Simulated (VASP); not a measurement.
# Au under a change of volume

Wanted: the elastic response of Au to a change of volume, with a fit that predicts a row left out.

Main program and level: VASP 6.6.1; r2SCAN; plane waves and PAW (Au), in the first sound run; inputs show where later runs differ.

**1. The starting structure**

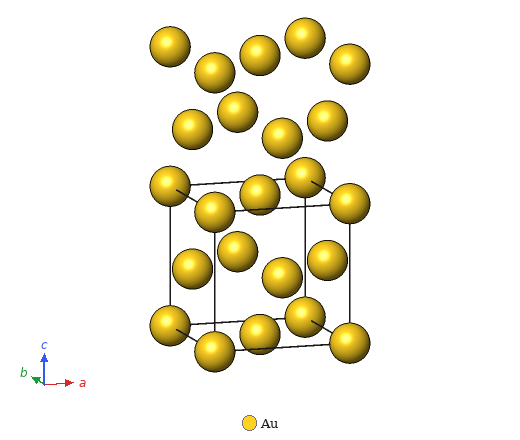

Start, viewed slightly off an axis; gold yellow. 1×1×2 cells are drawn. This picture shows the conventional cell, with its axes. Some periodic images of atoms are drawn too.

Structure file:

```xyz
1
Lattice="0.0000 2.0400 2.0400 2.0400 0.0000 2.0400 2.0400 2.0400 0.0000" Properties=species:S:1:pos:R:3 pbc="T T T"
Au    0.0000    0.0000    0.0000
```

**2. Relax the crystal, r2SCAN**

The series starts from the cell that this level prefers, so that zero strain is near zero stress.

This step took 2 runs in a row; the last is shown.

Level: r2SCAN; plane waves and PAW (Au).

INCAR

```
SYSTEM = Au
PREC = Accurate
ENCUT = 450
EDIFF = 1E-07
NELM = 120
ISMEAR = 1
SIGMA = 0.15
LREAL = .FALSE.
ALGO = Normal
METAGGA = R2SCAN
LASPH = .TRUE.
NBANDS = 11
LORBIT = 11
LWAVE = .FALSE.
LCHARG = .FALSE.
KPAR = 8
IBRION = 2
NSW = 40
ISIF = 3
EDIFFG = -0.005
POTIM = 0.4
```

POSCAR

```
Au
1.0
    0.0000000000      2.0637895624      2.0637895624
    2.0637895624      0.0000000000      2.0637895624
    2.0637895624      2.0637895624      0.0000000000
Au
1
Direct
    0.0000000000      0.0000000000      0.0000000000
```

KPOINTS

```
Automatic mesh
0
Gamma
25 25 25
0 0 0
```

The projector-augmented-wave data sets are Au (PBE family, release 64).

Command:

```bash
$ mpirun -np 8 vasp_std
```

Output:

```text
[banner, memory and clock lines left out]
running    8 mpi-ranks, on    1 nodes
[...]
|                                                                             |
|           W    W    AA    RRRRR   N    N  II  N    N   GGGG   !!!           |
|           W    W   A  A   R    R  NN   N  II  NN   N  G    G  !!!           |
|           W    W  A    A  R    R  N N  N  II  N N  N  G       !!!           |
|           W WW W  AAAAAA  RRRRR   N  N N  II  N  N N  G  GGG   !            |
|           WW  WW  A    A  R   R   N   NN  II  N   NN  G    G                |
|           W    W  A    A  R    R  N    N  II  N    N   GGGG   !!!           |
|                                                                             |
|     For optimal performance we recommend to set                             |
|       NCORE = 2 up to number-of-cores-per-socket                            |
|     NCORE specifies how many cores store one orbital (NPAR=cpu/NCORE).      |
|     This setting can greatly improve the performance of VASP for DFT.       |
[...]
|     You enforced a specific xc type in the INCAR file but a different       |
|     [... a line on the potential file left out ...]
|     I HOPE YOU KNOW WHAT YOU ARE DOING!                                     |
|                                                                             |

 LDA part: xc-table for (None), standard interpolation
 POSCAR, INCAR and KPOINTS ok, starting setup
[...]
entering main loop
       N       E                     dE             d eps       ncg     rms          rms(c)
DAV:   1    -0.703471633638E+01   -0.70347E+01   -0.53095E+03 10746   0.807E+02
DAV:   2    -0.540271438770E+02   -0.46992E+02   -0.44037E+02 11330   0.182E+02
DAV:   3    -0.545908710355E+02   -0.56373E+00   -0.56262E+00 11603   0.197E+01
DAV:   4    -0.545931810941E+02   -0.23101E-02   -0.23099E-02 11333   0.143E+00
[...]
DAV:  11    -0.505943510064E+02    0.45077E-04   -0.17545E-04 10898   0.115E-01    0.525E-03
DAV:  12    -0.505943511968E+02   -0.19050E-06   -0.11820E-06 11390   0.112E-02    0.216E-03
DAV:  13    -0.505943511302E+02    0.66639E-07   -0.29459E-07 10976   0.526E-03
   1 F= -.50594351E+02 E0= -.50594140E+02  d E =-.505944E+02
[...]
reached required accuracy - stopping structural energy minimisation
```

It took 15 s on 8 MPI ranks of Intel Xeon 6975P-C (Granite Rapids), shared host; peak memory 1.4 GiB; 2 min of CPU time.

Lines that name or quote the potential files are left out of all logs, and their timing lines are given in words.

From OUTCAR (step 2):

```text
  Total       -0.0020100     -0.0020100     -0.0020100      0.0000000     -0.0000000      0.0000000
  in kB       -0.1831794     -0.1831794     -0.1831794      0.0000000     -0.0000000      0.0000000
  external PRESSURE =      -0.1831794 kB  Pullay stress =       0.0000000 kB

 POSITION                                       TOTAL-FORCE (eV/Angst)
 -----------------------------------------------------------------------------------
      0.00000      0.00000      0.00000         0.000000      0.000000      0.000000
 -----------------------------------------------------------------------------------
    total drift:                                0.000000     -0.000000      0.000000

  FREE ENERGIE OF THE ION-ELECTRON SYSTEM (eV)
  ---------------------------------------------------
  free  energy   TOTEN  =       -50.5943511302 eV

  energy  without entropy=      -50.5937173519  energy(sigma->0) =      -50.59413987

 reached required accuracy - stopping structural energy minimisation

[... 3 further parts left out ...]
[key lines of the parts left out:]
E-fermi :   8.8548
```

Numbers from this step:

* energy(sigma→0) of the program: -50.5941 eV
* stress, compression positive: xx, yy, zz -0.02, -0.02, -0.02 GPa
* volume: 17.580 Å³
* ionic steps: 1

**3. Relax at fixed volume, r2SCAN**

One member in full: the volume is scaled by 0.94, and the cell is held.

Level: r2SCAN; plane waves and PAW (Au).

Edit INCAR of step 2 so:

```diff
@@ -15,7 +15,8 @@
 LCHARG = .FALSE.
-KPAR = 8
+KPAR = 2
 IBRION = 2
 NSW = 40
-ISIF = 3
-EDIFFG = -0.005
+ISIF = 2
+EDIFFG = -0.004
 POTIM = 0.4
+MAXMIX = 40
```

POSCAR

```
Au
1.0
    0.0000000000      2.0216595866      2.0216595866
    2.0216595866      0.0000000000      2.0216595866
    2.0216595866      2.0216595866      0.0000000000
Au
1
Direct
    0.0000000000      0.0000000000      0.0000000000
```

KPOINTS is that of step 2.

Command:

```bash
$ mpirun -np 2 vasp_std
```

Output:

```text
[banner, memory and clock lines left out]
running    2 mpi-ranks, on    1 nodes
[...]
[... a notice as in an earlier step ...]

 LDA part: xc-table for (None), standard interpolation
 POSCAR, INCAR and KPOINTS ok, starting setup
[...]
entering main loop
       N       E                     dE             d eps       ncg     rms          rms(c)
DAV:   1    -0.683227376634E+01   -0.68323E+01   -0.53475E+03 10642   0.812E+02
DAV:   2    -0.539405077203E+02   -0.47108E+02   -0.44551E+02 11338   0.185E+02
DAV:   3    -0.544759219447E+02   -0.53541E+00   -0.53456E+00 11583   0.195E+01
DAV:   4    -0.544781396176E+02   -0.22177E-02   -0.22175E-02 11312   0.142E+00
[...]
DAV:  13    -0.505594750329E+02    0.27037E-06   -0.58949E-07 10988   0.741E-03    0.135E-03
DAV:  14    -0.505594748747E+02    0.15820E-06   -0.83665E-08  5593   0.280E-03    0.124E-04
DAV:  15    -0.505594748414E+02    0.33301E-07   -0.41497E-09  5422   0.732E-04
   1 F= -.50559475E+02 E0= -.50559229E+02  d E =-.505595E+02
[...]
reached required accuracy - stopping structural energy minimisation
```

The job ended after 56 s (2 MPI ranks; peak memory 0.34 GiB; 1.8 min of CPU time).

Parts of OUTCAR (step 3):

```text
  Total        1.1740715      1.1740715      1.1740715      0.0000000      0.0000000      0.0000000
  in kB      113.8285097    113.8285097    113.8285097      0.0000000      0.0000000      0.0000000
  external PRESSURE =     113.8285097 kB  Pullay stress =       0.0000000 kB

 POSITION                                       TOTAL-FORCE (eV/Angst)
 -----------------------------------------------------------------------------------
      0.00000      0.00000      0.00000         0.000000      0.000000      0.000000
 -----------------------------------------------------------------------------------
    total drift:                                0.000000      0.000000     -0.000000

  FREE ENERGIE OF THE ION-ELECTRON SYSTEM (eV)
  ---------------------------------------------------
  free  energy   TOTEN  =       -50.5594748414 eV

  energy  without entropy=      -50.5587367787  energy(sigma->0) =      -50.55922882

[... 2 parts as in an earlier step ...]

[... 2 further parts left out ...]
[key lines of the parts left out:]
E-fermi :   9.9143
```

Numbers from this step:

```
energy(sigma→0) of the program : -50.5592 eV
stress, compression positive   : xx, yy, zz 11.38, 11.38, 11.38 GPa
ionic steps                    : 1
```

**4. The whole series**

The other members went through these steps as far as the tables show, with the same cutoff and, step by step, the same mesh; 9 runs are not shown. The session took 0.38 core hours (wall time by ranks) on a shared machine.

```tsv
volume over the relaxed volume	volume (Å³/atom)	pressure (GPa)	energy above the unstrained row (meV/atom)
0.940	16.526	11.383	34.911
0.960	16.877	7.053	14.760
0.980	17.229	3.272	3.487
0.990	17.404	1.564	0.834
1	17.580	-0.018	0.000
1.010	17.756	?	?
1.020	17.932	-2.880	3.295
1.040	18.284	-5.346	12.413
1.060	18.635	-7.494	26.529
```

**5. A fit to the known rows**

Fitting a cubic to the 8 known rows (u: logarithm of the volume ratio) gives pressure = − 616.5 u³ + 464.5 u² − 153.2 u − 0.01962 in GPa; the residuals are 0.0030 GPa r.m.s.

For the withheld row, u = 0.009950, the fit gives -1.499 GPa.

**6. Prediction against calculation**

The calculation gives -1.503 GPa, so the prediction is 0.004 GPa too high.

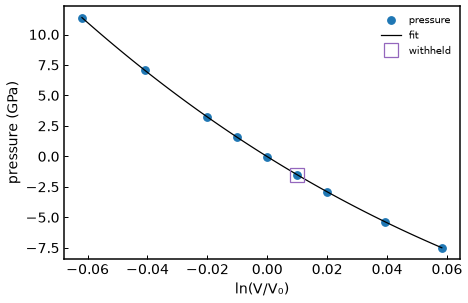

The rows, the fit and the withheld row.

A cubic of the pressure in ln(V/V₀) through all rows has the slope −B at V₀: B = 153 GPa, and its curvature gives B′ = 6.1.

**7. What came out**

* error of the predicted pressure: 0.004 GPa
* bulk modulus: 153 GPa

These are static values: temperature and zero-point motion are left out. In a metal the slopes also depend on mesh and smearing, which were held through the series.

[Lines on the potential files, build, host, timing and source positions are cut from VASP's logs without a mark.]

[Logs are printed without paths, hosts, clocks, repeated set-up lines and the standing remarks that a program may print on its own settings, such as how far it seeks lower states.]

[Hosts, paths, dates, database ids (printed as entryN), source tags and the programs' standing remarks are cut or masked in the printed files.]

[In band tables of VASP the shares of atoms and orbitals are scaled to a sum of 1 inside the atoms' spheres.]
